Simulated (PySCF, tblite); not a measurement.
**3-butenenitrile (C4H5N): isotopologues and vibrational averages**

How do isotopes change the rotational constants and shieldings of 3-butenenitrile (C4H5N) (`C=CCC#N`)?

Programs: PySCF 2.14.0 with density-fitted response routines of our own, and tblite 0.8.0. All values are computed, except where a source is named. Atoms count from 0 throughout.

## (1) The molecule as given

10 atoms, charge 0, multiplicity 1; geometry from: force field or distance geometry start.

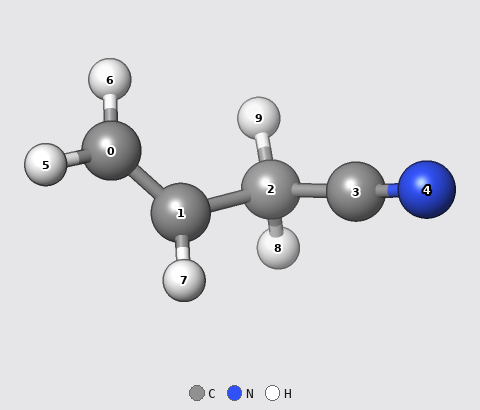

The starting geometry (carbon grey, nitrogen blue, hydrogen white), atoms numbered.

## (2) GFN2-xTB relaxation, lowest of a short conformer search

The job: settings as JSON, then the geometry in Å.

```
{"job": {"xc": "GFN2-xTB", "basis": "xTB", "kind": "relax"}, "charge": 0, "multiplicity": 1}
C     -1.624300    -0.203000    -0.000400
C     -0.422800    -0.380400    -0.473500
C      0.741800     0.541600    -0.127300
C      1.762300    -0.111900     0.581300
N      2.585100    -0.705100     1.249500
H     -2.487200    -0.871900    -0.210600
H     -1.897800     0.712100     0.581600
H     -0.140500    -1.269800    -1.009200
H      1.188000     0.851000    -1.086200
H      0.331000     1.455900     0.404700
```

Started as:

```bash
OMP_NUM_THREADS=1 python ens_run.py task.json out
```

The driver reads the study from task.json and runs its stages one after another.

What it wrote:

```text
step      E/eV     max force
  0    -379.33390    8.233
  1    -377.54767   34.603
  2    -379.65882    3.779
  3    -379.72161    1.844
  4    -379.75673    0.826
  5    -379.76279    0.549
  6    -379.76878    0.089
  7    -379.76925    0.077
  8    -379.77041    0.068
  9    -379.77070    0.061
 10    -379.77115    0.053
 11    -379.77136    0.041
 12    -379.77152    0.033
 13    -379.77160    0.026
 14    -379.77167    0.026
 15    -379.77173    0.024
 16    -379.77176    0.016
 17    -379.77178    0.011
 18    -379.77179    0.009
 19    -379.77180    0.010
 20    -379.77181    0.009
 21    -379.77182    0.006
 22    -379.77183    0.009
 23    -379.77184    0.011
 24    -379.77185    0.009
 25    -379.77185    0.006
 26    -379.77185    0.005
 27    -379.77186    0.005
 28    -379.77186    0.007
 29    -379.77186    0.006
 30    -379.77187    0.004
```

Relaxing gained 0.438 eV and moved the atoms by 0.04 Å on average (rms).

## (3) Tight optimisation and Hessian

The job: settings as JSON, then the geometry in Å.

```
{"job": {"xc": "PBE0", "basis": "pcSseg-1", "grid": 2, "temperatures": [100, 350], "kind": "geom"}, "charge": 0, "multiplicity": 1}
C     -1.644140    -0.182277    -0.003037
C     -0.413417    -0.387290    -0.429253
C      0.732208     0.547474    -0.155224
C      1.749449    -0.128079     0.613847
N      2.545246    -0.677847     1.222251
H     -2.440051    -0.873789    -0.218883
H     -1.910990     0.686941     0.576405
H     -0.161081    -1.268430    -1.003675
H      1.184630     0.878017    -1.096456
H      0.393677     1.423897     0.403915
```

What it wrote:

```text
step   0  E = -5710.5868173 eV  max force = 0.89392
step   1  E = -5710.6137488 eV  max force = 0.15921
step   2  E = -5710.6125941 eV  max force = 0.17622
step   3  E = -5710.6150335 eV  max force = 0.08891
step   4  E = -5710.6149460 eV  max force = 0.13473
step   5  E = -5710.6154030 eV  max force = 0.01896
step   6  E = -5710.6154218 eV  max force = 0.00145
step   7  E = -5710.6154218 eV  max force = 0.00145
step   8  E = -5710.6154230 eV  max force = 0.00017
harmonic wavenumbers (cm-1): 85.5 196.9 380.8 409.3 507.8 652.7 899.0 932.6 967.4 989.5 1031.4 1133.6 1242.7 1307.1 1330.9 1438.1 1446.9 1734.7 2387.2 3048.8 3106.2 3154.6 3178.3 3248.5
```

Wall time 6.3 min (1 thread of Intel Xeon Platinum 8488C, shared host); peak memory 0.59 GiB.

## (4) Displacements along the modes, parent

The job: settings as JSON, then the geometry in Å.

```
{"job": {"xc": "PBE0", "basis": "pcSseg-1", "grid": 2, "temperatures": [100, 350], "kind": "vib", "mass_numbers": [12, 12, 12, 12, 14, 1, 1, 1, 1, 1]}, "charge": 0, "multiplicity": 1}
C     -1.674119    -0.164780    -0.032513
C     -0.424600    -0.405523    -0.403226
C      0.727426     0.520449    -0.124802
C      1.808103    -0.128868     0.608231
N      2.659661    -0.651505     1.182734
H     -2.475666    -0.858883    -0.273965
H     -1.946067     0.731071     0.525084
H     -0.182205    -1.316014    -0.952096
H      1.148763     0.898342    -1.067320
H      0.394235     1.394328     0.447762
```

What it wrote:

```text
mode    cm-1    km/mol   phi_rrr   E(+)/cm-1  E(-)/cm-1
  1     85.53     2.14      12.2      21.31      20.12
  2    196.91     4.57       5.5      37.41      37.42
  3    380.82     0.59       3.2      70.52      70.07
  4    409.30     1.19      44.7      75.90      72.77
  5    507.84     4.96      -3.1      92.00      92.11
  6    652.72    10.27     -16.1     117.73     118.75
  7    899.05     1.21      15.7     162.81     161.84
  8    932.63    11.84      17.5     168.67     167.27
  9    967.42    45.92      -1.4     176.09     176.25
 10    989.52     2.15     -77.7     175.50     181.02
 11   1031.43    18.31      -1.0     187.16     187.11
 12   1133.62     2.63     -65.5     201.87     206.53
 13   1242.74     0.25      37.8     225.37     222.62
 14   1307.08     3.19       1.4     235.77     235.59
 15   1330.92     0.25      55.1     241.78     237.85
 16   1438.14     6.82      12.1     259.42     258.54
 17   1446.86    13.14     -58.0     258.47     262.66
 18   1734.68     8.64    -360.7     299.75     325.66
 19   2387.15     9.99    -613.7     408.53     452.63
 20   3048.81     1.74    1512.8     606.68     498.04
 21   3106.23     0.41   -1139.8     521.97     603.82
 22   3154.55     2.59   -1285.0     524.20     616.56
 23   3178.34     2.02    1813.9     642.11     511.95
 24   3248.46     3.40    -612.3     565.75     609.74
```

Run time: 6.6 min. Hardware: 1 thread of Intel Xeon Platinum 8488C, shared host; peak memory 0.61 GiB.

## (5) Displacements along the modes, 2H at atom 8

The job, as its differences from that of step 4:

```diff
@@ -1,2 +1,2 @@
-{"job": {"xc": "PBE0", "basis": "pcSseg-1", "grid": 2, "temperatures": [100, 350], "kind": "vib", "mass_numbers": [12, 12, 12, 12, 14, 1, 1, 1, 1, 1]}, "charge": 0, "multiplicity": 1}
+{"job": {"xc": "PBE0", "basis": "pcSseg-1", "grid": 2, "temperatures": [100, 350], "kind": "vib", "mass_numbers": [12, 12, 12, 12, 14, 1, 1, 1, 2, 1]}, "charge": 0, "multiplicity": 1}
 C     -1.674119    -0.164780    -0.032513
```

What it wrote:

```text
mode    cm-1    km/mol   phi_rrr   E(+)/cm-1  E(-)/cm-1
  1     85.03     2.01      12.3      21.39      20.18
  2    196.38     4.57      -5.2      37.33      37.31
  3    358.10     0.43      -3.1      65.83      66.24
  4    404.08     1.50     -34.0      72.06      74.50
  5    499.83     5.05       5.1      90.80      90.58
  6    633.78     7.18      14.9     114.99     114.06
  7    834.51     6.53      22.4     151.37     149.57
  8    865.80     0.89     -59.2     153.79     158.06
  9    910.38     4.10      57.2     166.32     162.22
 10    966.83    49.68       3.0     176.30     176.04
 11   1029.95    13.42      -7.4     186.29     186.71
 12   1050.45     8.49     -62.0     187.02     191.48
 13   1167.55     0.96     152.2     215.76     204.83
 14   1268.86     7.92      21.2     230.04     228.56
 15   1294.64     4.11      17.0     234.31     232.97
 16   1326.57     0.29     -62.0     236.95     241.40
 17   1443.20     6.15     -78.1     257.22     262.88
 18   1733.89     8.47     361.2     325.54     299.59
 19   2246.90     0.74   -1233.2     363.21     451.75
 20   2387.03    10.02     613.7     452.60     408.50
 21   3094.54     1.16   -1941.1     493.03     632.33
 22   3154.55     2.59   -1285.2     524.20     616.57
 23   3178.16     2.04    1824.4     642.49     511.58
 24   3248.46     3.40    -612.1     565.76     609.74
```

Wall time 6.3 min (1 thread of Intel Xeon Platinum 8488C, shared host); peak memory 0.53 GiB.

## (6) Vibrational averages by isotopologue

The job: settings as JSON, then the geometry in Å.

```
{"job": {"xc": "PBE0", "basis": "pcSseg-1", "grid": 2, "temperatures": [100, 350], "kind": "iso"}, "charge": 0, "multiplicity": 1}
C     -1.674119    -0.164780    -0.032513
C     -0.424600    -0.405523    -0.403226
C      0.727426     0.520449    -0.124802
C      1.808103    -0.128868     0.608231
N      2.659661    -0.651505     1.182734
H     -2.475666    -0.858883    -0.273965
H     -1.946067     0.731071     0.525084
H     -0.182205    -1.316014    -0.952096
H      1.148763     0.898342    -1.067320
H      0.394235     1.394328     0.447762
```

What it wrote:

```text
parent
  Be/MHz 19740.316 2625.813 2509.277
  B0/MHz 19908.162 2611.064 2493.381
  ZPE/cm-1 17405.4
  <sigma>(0 K)/ppm 52.671 43.806 156.995 62.490 -43.948 25.350 25.361 24.941 27.770 28.084
2H at atom 8
  Be/MHz 17615.848 2619.958 2476.393
  B0/MHz 17693.07 2607.321 2462.564
  ZPE/cm-1 16689.7
  <sigma>(0 K)/ppm 52.575 43.863 157.223 62.488 -43.983 25.348 25.358 24.943 27.916 28.100
```

Rotational constants (MHz) at equilibrium and in the ground state:

```csv
isotopologue,Be,B0,zero-point change (cm⁻¹)
parent,"19740.3, 2625.8, 2509.3","19908.2, 2611.1, 2493.4",0.0
2H at atom 8,"17615.8, 2620.0, 2476.4","17693.1, 2607.3, 2462.6",-715.6
```

Shieldings of the first species (ppm): at equilibrium, the vibrational parts at 0 K, and the averages:

```csv
atom,equilibrium,anharmonic,harmonic,0 K,100 K,350 K
C0,56.87,0.14,-4.34,52.67,52.57,52.03
C1,48.16,-0.25,-4.11,43.81,43.80,43.57
C2,160.95,-0.91,-3.05,157.00,157.10,157.48
C3,63.94,0.39,-1.84,62.49,62.45,62.06
N4,-38.16,0.71,-6.50,-43.95,-44.00,-45.36
H5,25.84,-0.04,-0.45,25.35,25.34,25.30
H6,25.85,0.04,-0.53,25.36,25.35,25.32
H7,25.46,-0.01,-0.51,24.94,24.94,24.91
H8,28.45,-0.16,-0.52,27.77,27.78,27.79
H9,28.75,-0.15,-0.51,28.08,28.08,28.02
```

Isotope effects on the shieldings at 0 K (ppb; positive means more shielded):

```csv
atom,2H at atom 8
C0,-96
C1,57
C2,228
C3,-2
N4,-35
H5,-2
H6,-3
H7,2
H8,146
H9,16
```

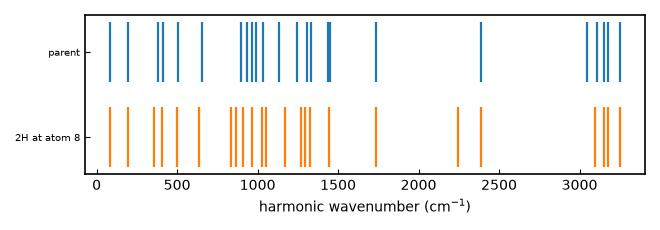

Harmonic wavenumbers of each isotopologue.

## (7) Results

| quantity | value |
| --- | --- |
| point group | C1 |
| B0 of the first species | 19908.2, 2611.1, 2493.4 MHz |
| zero-point energy | 17405 cm⁻¹ |
| zero-point change of σ(N4) | -5.79 ppm |

In words: Zero-point motion changes the shielding of N4 most, by -5.79 ppm. The largest secondary isotope effect is 228 ppb on C2, 1 bond from the change (2H at atom 8). The job flags a low mode; perturbation theory is less sure for low modes. Internal rotors are held in one well.
